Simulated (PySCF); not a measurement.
## Electronic structure of C₃H₆OSi (SMILES C=CC(=O)[SiH3]) in real space

Input

```
{"job": {"kind": "uv", "xc": "PBE0", "basis": "def2-SVPD", "nstates": 8, "ntriplets": 3}, "charge": 0, "multiplicity": 1}
C     -1.592796     0.682357    -0.101315
C     -1.193976    -0.580474    -0.159866
C      0.219666    -0.998574    -0.117066
O      0.518363    -2.166915    -0.283711
Si     1.626913     0.276469     0.207487
H     -0.890708     1.495733    -0.013161
H     -2.635649     0.951360    -0.143498
H     -1.907799    -1.389712    -0.257873
H      1.334245     0.980115     1.458192
H      2.870946    -0.476852     0.289252
H      1.656220     1.229163    -0.904406
```

Command:

```sh
OMP_NUM_THREADS=1 python probes_run.py task.json out
```

Geometry: GFN2-xTB.

These are results of PBE0/def2-SVPD, SCF density, gas phase in PySCF 2.14.0, not measurements.

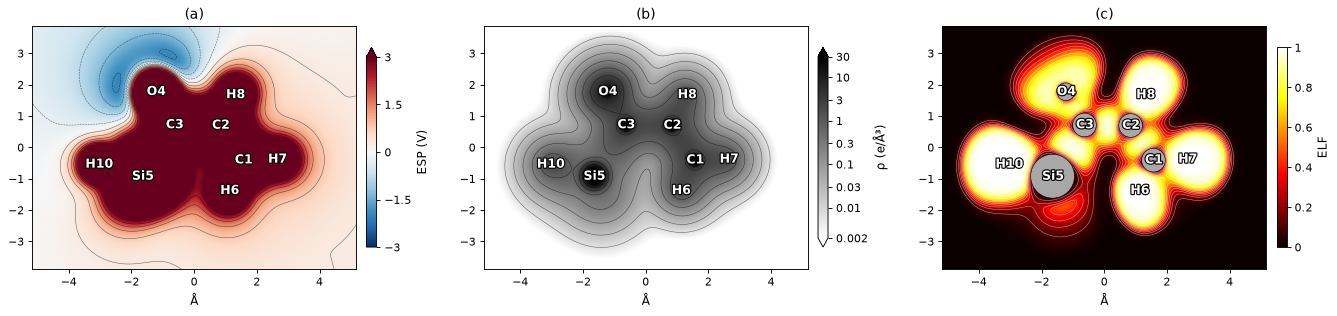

Figure 1. (a) molecular electrostatic potential; (b) electron density; (c) electron localisation function on the plane of atoms C3, Si5 and H10. Grey discs cover the atomic cores in the ELF map.

> Describe what can be read from this map.

- Atoms in the plane: C, O, Si and H.
- C–O (1.22 Å): ρ at the midpoint is about 3.3 e/Å³; the ELF peaks at about 0.90 between the atoms (a short, multiple covalent bond).
- C–C (1.33 Å): ρ is about 2.3 e/Å³ halfway; the ELF peaks at about 0.95 between the atoms; a short, multiple covalent bond.
- C–Si (1.93 Å): ρ is about 0.92 e/Å³ halfway; the ELF peaks at about 1 between the atoms; a covalent bond.
- C–H (1.08 Å): the density is about 2 e/Å³ at the midpoint; the ELF climbs to about 1 towards the hydrogen, as it does in any bond to H: an ordinary covalent bond to hydrogen.
- C–C (1.47 Å): the density is about 1.8 e/Å³ at the midpoint; the ELF peaks at about 0.95 between the atoms, as expected for a covalent bond.
- The ELF also peaks beside O4, away from the bonds: lone-pair regions.
- In this plane, outside the dense part of the molecule, the potential is most negative (−2.0 V) near O4.

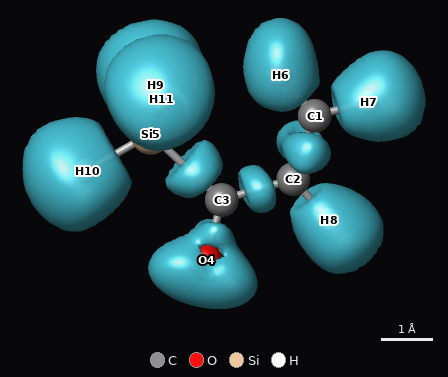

Figure 2. Isosurface of the ELF at 0.75 (cyan), seen across its widest extent. Only the valence region is drawn (cores and ρ < 0.01 e/Å³ removed).

> Where are the electrons localised?

The surface consists of two regions between bonded C–C atoms (shared pairs), one region between bonded C–Si atoms (shared pairs), six regions around hydrogen nuclei and one region on O in which the atom's valence shell and bonds are merged.

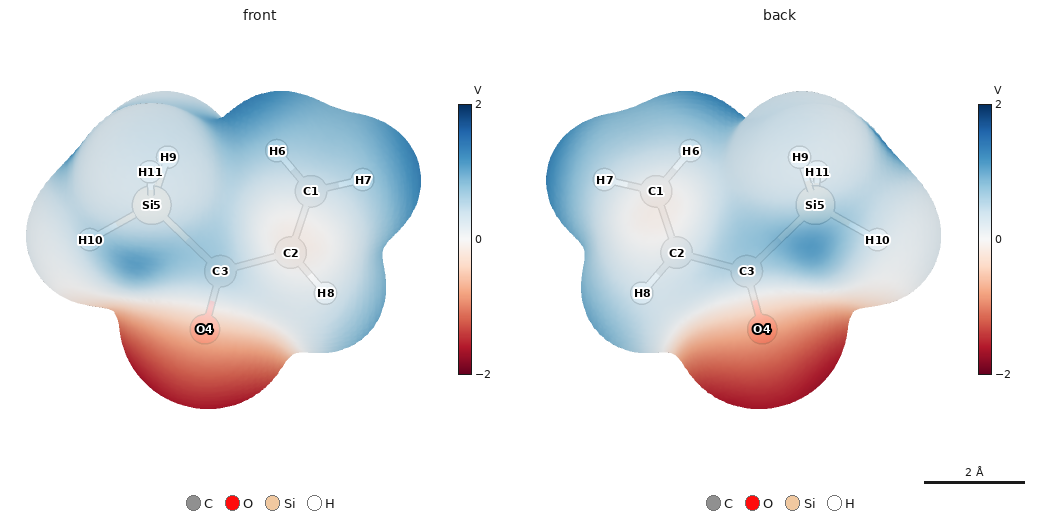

Figure 3. The electrostatic potential painted on the density surface at 0.002 e/bohr³, seen from the front and from behind; red is negative and blue positive.

> Which sites attract a positive test charge, and which a negative one?

A positive charge is drawn to the negative regions and a negative charge to the positive ones. The most negative region (about −1.6 V) lies over O4, the most positive (about +1.3 V) over Si5, H6 and H7. O4 is a likely acceptor of a hydrogen bond.

The TDDFT PBE0/def2-SVPD run behind this (11 atoms in its input) took 44 s (wall time) on one thread of Intel Xeon at 2.5 GHz, with a peak memory of 0.65 GiB. The host was shared with other jobs.
